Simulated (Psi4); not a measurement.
CO₂: field calculation

CO₂, computed with OMP2.5/jun-cc-pVDZ, RHF, in an applied electric field (Psi4 1.11).

The run did not end well. The geometry comes from this level: GFN2-xTB.

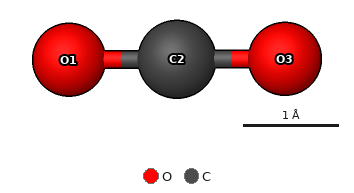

Figure 1. The structure (ball-and-stick view, seen on its broad side; atoms are numbered from 1 in the order of the input). Bond lengths as drawn: C–O 1.14 Å.

**Input file (co2.dat)**
```
memory 1600 mb

molecule geom {
  0 1
  O      0.367370    -1.079490     0.087210
  C      0.000170     0.000090     0.000100
  O     -0.367540     1.079400    -0.087300
  units angstrom
  symmetry c1
  no_reorient
  no_com
}

set {
  basis jun-cc-pVDZ
  reference rhf
  scf_type pk
  mp_type conv
  perturb_h true
  perturb_with dipole
  perturb_dipole [0.0, 0.001, 0.0]
  num_frozen_docc 14
}

result = energy("omp2.5")
```

Command:
```bash
psi4 co2.dat co2.out -n 1
```

**What the program printed**
```
Psi4 1.11 release

   => Loading Basis Set <=

    Name: JUN-CC-PVDZ
    Role: ORBITAL
    Keyword: BASIS

         ---------------------------------------------------------
                                   SCF
                              RHF Reference
                        1 Threads,   1525 MiB Core
         ---------------------------------------------------------

  ==> Geometry <==

    Molecular point group: c1
    Full point group: C1

    Geometry (in Angstrom), charge = 0, multiplicity = 1:

       Center              X                  Y                   Z               Mass
    ------------   -----------------  -----------------  -----------------  -----------------
         O            0.367370000000    -1.079490000000     0.087210000000    15.994914619570
         C            0.000170000000     0.000090000000     0.000100000000    12.000000000000
         O           -0.367540000000     1.079400000000    -0.087300000000    15.994914619570

  Running in c1 symmetry.

  Rotational constants: A = 18441751.46775  B =      0.40293  C =      0.40293 [cm^-1]
  Rotational constants: A = 552869800234.22681  B =  12079.56474  C =  12079.56447 [MHz]
  Nuclear repulsion =   59.228957893997276

  Charge       = 0
  Multiplicity = 1
  Electrons    = 22
  Nalpha       = 11
  Nbeta        = 11

  ==> Algorithm <==

  SCF Algorithm Type is PK.
  DIIS enabled.
  MOM disabled.
  Fractional occupation disabled.
  Guess Type is SAD.
  Energy threshold   = 1.00e-08
  Density threshold  = 1.00e-08
  Integral threshold = 1.00e-12

  ==> Primary Basis <==

  Basis Set: JUN-CC-PVDZ
    Blend: JUN-CC-PVDZ
    Number of shells: 24
    Number of basis functions: 54
    Number of Cartesian functions: 57
    Spherical Harmonics?: true
    Max angular momentum: 2

  ==> Integral Setup <==

  Using in-core PK algorithm.
   Calculation information:
      Number of atoms:                   3
      Number of AO shells:              24
      Number of primitives:             72
      Number of atomic orbitals:        57
      Number of basis functions:        54

      Integral cutoff                 1.00e-12
      Number of threads:                 1

  Performing in-core PK
  Using 2206710 doubles for integral storage.
  We computed 45143 shell quartets total.
  Whereas there are 45150 unique shell quartets.

  ==> DiskJK: Disk-Based J/K Matrices <==

    J tasked:                  Yes
    K tasked:                  Yes
    wK tasked:                  No
    Memory [MiB]:             1144
    Schwarz Cutoff:          1E-12

  Perturbing V by 0.001000 mu(y).
  Minimum eigenvalue in the overlap matrix is 2.4250703849E-03.
  Reciprocal condition number of the overlap matrix is 4.5443195587E-04.
    Using symmetric orthogonalization.

  ==> Pre-Iterations <==

  SCF Guess: Superposition of Atomic Densities via on-the-fly atomic UHF (no occupation information).

   -------------------------
    Irrep   Nso     Nmo
   -------------------------
     A         54      54
   -------------------------
    Total      54      54
   -------------------------

  ==> Iterations <==

                        Total Energy        Delta E     RMS |[F,P]|

   @RHF iter SAD:  -186.85954690331329   -1.86860e+02   0.00000e+00
   @RHF iter   1:  -187.57899500489066   -7.19448e-01   9.02357e-03 ADIIS/DIIS
   @RHF iter   2:  -187.62174838734330   -4.27534e-02   6.19088e-03 ADIIS/DIIS
   @RHF iter   3:  -187.66023106065836   -3.84827e-02   3.87094e-04 ADIIS/DIIS
   @RHF iter   4:  -187.66043476137500   -2.03701e-04   4.68829e-05 DIIS
   @RHF iter   5:  -187.66043920027354   -4.43890e-06   9.85668e-06 DIIS
   @RHF iter   6:  -187.66043942703766   -2.26764e-07   2.10997e-06 DIIS
   @RHF iter   7:  -187.66043943589702   -8.85936e-09   8.20932e-07 DIIS
   @RHF iter   8:  -187.66043943690013   -1.00312e-09   3.89724e-07 DIIS
   @RHF iter   9:  -187.66043943710383   -2.03698e-10   3.51442e-08 DIIS
   @RHF iter  10:  -187.66043943710667   -2.84217e-12   1.89081e-09 DIIS
  Energy and wave function converged.

  ==> Post-Iterations <==

    Orbital Energies [Eh]
    ---------------------

    Doubly Occupied:

       1A    -20.659567     2A    -20.658806     3A    -11.469177
       4A     -1.548573     5A     -1.494871     6A     -0.801708
       7A     -0.748817     8A     -0.724187     9A     -0.724187
      10A     -0.546315    11A     -0.546315

    Virtual:

      12A      0.057063    13A      0.085281    14A      0.085319
      15A      0.093046    16A      0.209264    17A      0.216932
      18A      0.216938    19A      0.235020    20A      0.235020
      21A      0.271026    22A      0.295760    23A      0.302567
      24A      0.302620    25A      0.366825    26A      0.524295
      27A      0.786841    28A      0.786841    29A      0.800444
      30A      1.138051    31A      1.217932    32A      1.247527
      33A      1.247527    34A      1.295101    35A      1.295101
      36A      1.329887    37A      1.478951    38A      1.478951
      39A      1.595806    40A      1.595808    41A      1.623563
      42A      1.968799    43A      2.664712    44A      2.860786
      45A      2.860786    46A      3.014067    47A      3.014067
      48A      3.133480    49A      3.133482    50A      3.297604
      51A      3.941744    52A      3.941744    53A      3.969452
      54A      4.177457

    Final Occupation by Irrep:
              A
    DOCC [    11 ]
    NA   [    11 ]
    NB   [    11 ]

  @RHF Final Energy:  -187.66043943710667

   => Energetics <=

    Nuclear Repulsion Energy =             59.2289578939972756
    One-Electron Energy =                -373.9337480558065181
    Two-Electron Energy =                 127.0443507247025536
    Total Energy =                       -187.6604394371066746

Computation Completed

Properties will be evaluated at   0.000000,   0.000000,   0.000000 [a0]

Properties computed using the SCF density matrix

 Multipole Moments:

 ------------------------------------------------------------------------------------
     Multipole            Electronic (a.u.)      Nuclear  (a.u.)        Total (a.u.)
 ------------------------------------------------------------------------------------

 L = 1.  Multiply by 2.5417464519 to convert [e a0] to [Debye]
 Dipole X            :          0.0053854           -0.0006425            0.0047429
 Dipole Y            :         -0.0205188           -0.0003402           -0.0208590
 Dipole Z            :          0.0014761           -0.0002268            0.0012493
 Magnitude           :                                                    0.0214278

 ------------------------------------------------------------------------------------

	total time  =          1 seconds =       0.02 minutes
 MINTS: Wrapper to libmints.

   Calculation information:
      Number of threads:                 1
      Number of atoms:                   3
      Number of AO shells:              24
      Number of SO shells:              24
      Number of primitives:             72
      Number of atomic orbitals:        57
      Number of basis functions:        54

      Number of irreps:                  1
      Integral cutoff                 1.00e-12
      Number of functions per irrep: [  54 ]

 OEINTS: Overlap, kinetic, potential, dipole, and quadrupole integrals
         stored in file 35.

      Computing two-electron integrals...done
      Computed 1064928 non-zero two-electron integrals.
        Stored in file 33.

  Module OCC Options:
  ----------------------------------------------------------------------------
  ACTIVE                        => (empty)
  BASIS_RELATIVISTIC            => (empty)
  BENCH                         => (empty)
  CACHELEVEL                    => (empty)
  CCL_ENERGY                    => (empty)
  CC_MAXITER                    => (empty)
  CC_TYPE                       => (empty)
  CEPA_OS_SCALE                 => (empty)
  CEPA_SOS_SCALE                => (empty)
  CEPA_SS_SCALE                 => (empty)
  CEPA_TYPE                     => (empty)
  CI_TYPE                       => (empty)
  CUBEPROP_BASIS_FUNCTIONS      => (empty)
  CUBEPROP_FILEPATH             => (empty)
  CUBEPROP_ISOCONTOUR_THRESHOLD => (empty)
  CUBEPROP_ORBITALS             => (empty)
  CUBEPROP_TASKS                => (empty)
  CUBIC_BASIS_TOLERANCE         => (empty)
  CUBIC_BLOCK_MAX_POINTS        => (empty)
  CUBIC_GRID_OVERAGE            => (empty)
  CUBIC_GRID_SPACING            => (empty)
  CUTOFF                        => (empty)
  DDX                           => (empty)
  DEBUG                         => (empty)
  DERTYPE                       => (empty)
  DF_BASIS_CC                   => (empty)
  DIE_IF_NOT_CONVERGED          => (empty)
  DIIS_MAX_VECS                 => (empty)
  DIIS_MIN_VECS                 => (empty)
  DKH_ORDER                     => (empty)
  DOCC                          => (empty)
  DO_DIIS                       => (empty)
  DO_LEVEL_SHIFT                => (empty)
  DO_SCS                        => (empty)
  DO_SOS                        => (empty)
  E3_SCALE                      => (empty)
  EA_POLES                      => (empty)
  EKT_EA                        => (empty)
  EKT_IP                        => (empty)
  EP_EA_POLES                   => (empty)
  EP_IP_POLES                   => (empty)
  EP_MAXITER                    => (empty)
  EXTERNAL_POTENTIAL_SYMMETRY   => (empty)
  E_CONVERGENCE                 => 1e-06           !
  FREEZE_CORE                   => (empty)
  FREEZE_CORE_POLICY            => (empty)
  FROZEN_DOCC                   => (empty)
  FROZEN_UOCC                   => (empty)
  INTEGRAL_PACKAGE              => (empty)
  IP_POLES                      => (empty)
  LEVEL_SHIFT                   => (empty)
  LITERAL_CFOUR                 => (empty)
  LS_THC_BASIS_TOLERANCE        => (empty)
  LS_THC_DF                     => (empty)
  LS_THC_PRUNING_SCHEME         => (empty)
  LS_THC_RADIAL_POINTS          => (empty)
  LS_THC_SPHERICAL_POINTS       => (empty)
  LS_THC_S_EPSILON              => (empty)
  LS_THC_WEIGHTS_TOLERANCE      => (empty)
  MAT_NUM_COLUMN_PRINT          => (empty)
  MAX_MOGRAD_CONVERGENCE        => (empty)
  MAX_RADIAL_MOMENT             => (empty)
  MBIS_D_CONVERGENCE            => (empty)
  MBIS_MAXITER                  => (empty)
  MBIS_PRUNING_SCHEME           => (empty)
  MBIS_RADIAL_POINTS            => (empty)
  MBIS_SPHERICAL_POINTS         => (empty)
  MOGRAD_DAMPING                => (empty)
  MOLDEN_WITH_VIRTUAL           => (empty)
  MO_MAXITER                    => (empty)
  MO_READ                       => (empty)
  MO_STEP_MAX                   => (empty)
  MO_WRITE                      => (empty)
  MP2_OS_SCALE                  => (empty)
  MP2_SOS_SCALE                 => (empty)
  MP2_SOS_SCALE2                => (empty)
  MP2_SS_SCALE                  => (empty)
  MP2_TYPE                      => (empty)
  MP_TYPE                       => CONV            !
  NAT_ORBS                      => (empty)
  NUM_FROZEN_DOCC               => 14              !
  NUM_FROZEN_UOCC               => (empty)
  NUM_GPUS                      => (empty)
  OCC_ORBS_PRINT                => (empty)
  OEPROP                        => (empty)
  OPT_METHOD                    => (empty)
  ORBITAL_OPTIMIZER_PACKAGE     => (empty)
  ORB_OPT                       => TRUE            !
  ORB_RESP_SOLVER               => (empty)
  ORTH_TYPE                     => (empty)
  OS_SCALE                      => (empty)
  PARENT_SYMMETRY               => (empty)
  PCG_BETA_TYPE                 => (empty)
  PCG_CONVERGENCE               => (empty)
  PCG_MAXITER                   => (empty)
  PCM                           => (empty)
  PE                            => (empty)
  PRINT                         => (empty)
  PRINT_NOONS                   => (empty)
  PROPERTIES                    => (empty)
  PROPERTIES_ORIGIN             => (empty)
  PUREAM                        => (empty)
  QC_MODULE                     => (empty)
  RAS1                          => (empty)
  RAS2                          => (empty)
  RAS3                          => (empty)
  RAS4                          => (empty)
  RELATIVISTIC                  => (empty)
  RELAXED                       => (empty)
  REMP_A                        => (empty)
  RESTRICTED_DOCC               => (empty)
  RESTRICTED_UOCC               => (empty)
  RMS_MOGRAD_CONVERGENCE        => (empty)
  R_CONVERGENCE                 => (empty)
  SCF_TYPE                      => PK              !
  SCREENING                     => (empty)
  SCS_TYPE                      => (empty)
  SOCC                          => (empty)
  SOS_TYPE                      => (empty)
  SPIN_SCALE_TYPE               => NONE            !
  SS_SCALE                      => (empty)
  SYMMETRIZE                    => (empty)
  TPDM_ABCD_TYPE                => (empty)
  WFN                           => (empty)
  WFN_TYPE                      => OMP2.5          !
  WRITER_FILE_LABEL             => (empty)
  ZORA_BASIS_TOLERANCE          => (empty)
  ZORA_NR_DEBUG                 => (empty)
  ZORA_PRUNING_SCHEME           => (empty)
  ZORA_RADIAL_POINTS            => (empty)
  ZORA_SPHERICAL_POINTS         => (empty)

 ==============================================================================
 ==============================================================================
 ==============================================================================

                             OMP2.5 (OO-MP2.5)

 ==============================================================================
 ==============================================================================
 ==============================================================================

	For this energy convergence, default RMS orbital gradient is:     3.16e-07
	For this energy convergence, default MAX orbital gradient is:     2.00e-06
```

**Outcome**

```csv
quantity,value
outcome,ended with an error
hardware,"1 thread of Intel Xeon (Granite Rapids), 64 GiB of memory available, shared host"
wall time,1.4 s
peak memory,0.23 GiB
```

Some settings of this run were drawn to be unusual or wrong (num_frozen_docc set to 14). The run ended with an error.
